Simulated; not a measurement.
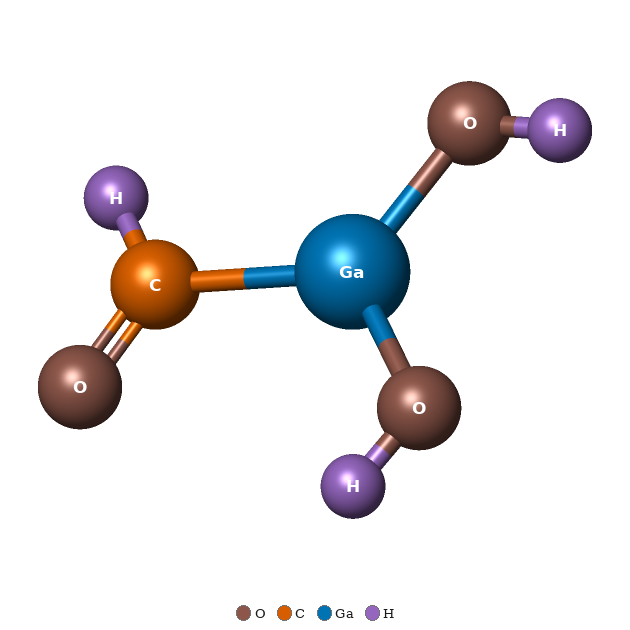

The picture shows the input geometry.

The calculation was set up as follows.

```yaml
crystal:
  periodic: [false, false, false]
  atoms:
    - {symbol: O, position_ang: [-0.378661, 0.192172, 2.375883]}
    - {symbol: C, position_ang: [-0.089131, 0.845653, 1.409619]}
    - {symbol: Ga, position_ang: [0.057535, -0.058315, -0.392504]}
    - {symbol: O, position_ang: [0.481103, 0.846317, -1.863679]}
    - {symbol: O, position_ang: [-0.228629, -1.804437, -0.602938]}
    - {symbol: H, position_ang: [0.095157, 1.939014, 1.514692]}
    - {symbol: H, position_ang: [0.517335, 0.299491, -2.652524]}
    - {symbol: H, position_ang: [-0.454710, -2.259886, 0.211460]}
basis:
  gaussian: {orbitals: def2-SVP}
hamiltonian: {xc: {name: r2SCAN}, dispersion: rvv10}
md: {timestep: 1 fs, n_steps: 50, ensemble: nvt_langevin, temperature: 500, initial_velocities: maxwell_boltzmann, friction: 0.01, seed: 943}
```

Command:

```sh
dft run in.yaml --threads 2 --pin off --events-out ev --progress --plain --max-ram 22528MiB --backend cpu
```

Result (its end):

```
mean field -59586.57836423 eV, -2189.7663656522 hartree, gradient 9.2e-6 eV, S^2 0.000000; 1 other end points of the search recorded, 0 dependent functions left out
the calculation of the forces begins
reference -59586.57837554 eV, -2189.7663660675 hartree; 32, 32 occupied and 71, 71 virtual orbitals, 1116 factors
md step    50: t =    50.00 fs  T =   462.0 K  F+E_penalty+E_count = -59586.57836423 eV  E_kin = 0.477773 eV  (31 SCF iters)
Total energy: -59586.57837554 eV, -2189.7663660675 hartree
Atom 0 at    -0.738342     0.103626     2.240375 Å, force     1.135691     0.597336     0.047167 eV/Å
Atom 1 at     0.138636     0.635110     1.578264 Å, force    -1.280675     0.391504    -0.569709 eV/Å
Atom 2 at     0.178422    -0.106118    -0.324106 Å, force     0.614415     0.747553     0.055485 eV/Å
Atom 3 at     0.469080     0.833960    -1.826919 Å, force    -0.066557    -0.452941    -0.311048 eV/Å
Atom 4 at    -0.215708    -1.727557    -0.865418 Å, force    -0.268194    -0.816697    -0.049796 eV/Å
Atom 5 at     0.622994     1.657264     1.858488 Å, force    -0.235248    -1.096058     0.169371 eV/Å
Atom 6 at     0.355227     0.207806    -2.580239 Å, force     0.068713     0.562782     0.605706 eV/Å
Atom 7 at    -0.491418    -2.405722    -0.236698 Å, force     0.031855     0.066521     0.052826 eV/Å
Dipole moment:     0.134986    -0.130094     0.158159 e Å
```

The calculation finished and met its thresholds.

The calculation behind this (8 atoms in its input) needed 4 min on 2 threads of AMD EPYC 7R13. The host was shared with other jobs. The program was a development build.
